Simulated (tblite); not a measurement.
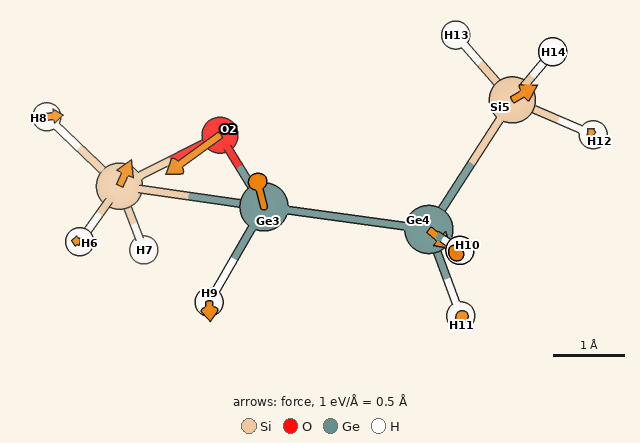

Starting geometry of Ge$_{2}$Si$_{2}$H$_{9}$O (multiplicity 2) with the computed forces as orange arrows. A ball-and-stick model, seen at a tilt.

Computed with GFN2-xTB geometry optimisation, gas phase in tblite. 

What follows when this structure is relaxed?

Answer. It isn't relaxed: the largest force vector, on a Ge atom, is 2.22 eV/Å. The final displacements have little in common with the starting forces (cosine between the two patterns 0.09). The largest move after the best rigid fit is that of an H atom, 2.35 Å. Largest moves by element: H 2.35 Å, Ge 1.74 Å, O 1.35 Å, Si 0.86 Å. Some distances before and after: Ge–Si 2.812 → 3.344 Å, Ge–Ge 2.360 → 2.549 Å, Ge–H 1.559 → 1.659 Å, Ge–Si 2.289 → 2.381 Å. Among the angles between lasting bonds that change: Si–O–Ge 107.4° → 155.5°, O–Ge–Ge 114.2° → 86.9°, Ge–Ge–H 112.1° → 98.3°. Among other motions, groups turn about Ge–Si by about 40°, O–Si by about 35°, Ge–O by about 25°. Over 229 geometry steps the energy falls by 27.0 kcal/mol. Cost: 1.9 s on 1 thread of Arm Neoverse V1, with other jobs on the host.
